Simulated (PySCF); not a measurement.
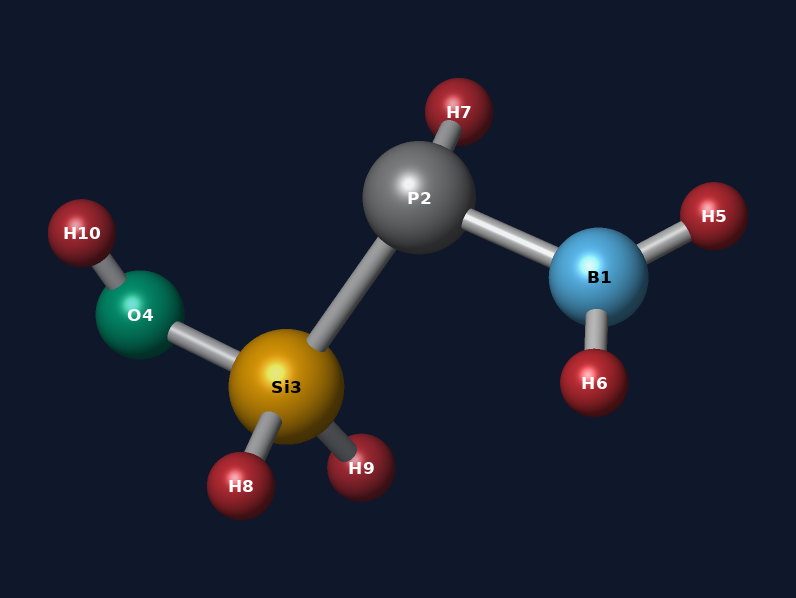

The geometry was computed by an optimisation with GFN2-xTB. No frequency run is at hand to confirm it as a minimum. Method: B3LYP/pcJ-1 indirect spin-spin coupling, non-relativistic, gas phase (PySCF 2.14.0). Isotopes: 11B, 1H, 17O, 31P, 29Si.

Give the spin–spin coupling constants of these pairs, with the number of bonds between them: B1/H6, Si3/O4, Si3/H9, B1/Si3, P2/H9, P2/O4, B1/O4, Si3/H5.

| pair | bonds apart | J (Hz) |
| --- | --- | --- |
| B1, H6 | 1 | 135.1 |
| Si3, O4 | 1 | −28.1 |
| Si3, H9 | 1 | −270.2 |
| B1, Si3 | 2 | −2.2 |
| P2, H9 | 2 | −1.4 |
| P2, O4 | 2 | −1.0 |
| B1, O4 | 3 | −0.6 |
| Si3, H5 | 3 | −7.3 |

The geometry is semi-empirical. Around B, P, Si such bond lengths and angles can be off by a tenth of an ångström or more and by several degrees, and values that hang on the shape move with them.

Timing: the B3LYP/pcJ-1 indirect spin-spin coupling run behind this (10 atoms in its input) took 19 s on one thread of Arm Neoverse V1, with a peak memory of 0.8 GiB. The host was shared with other jobs, which can slow a run.
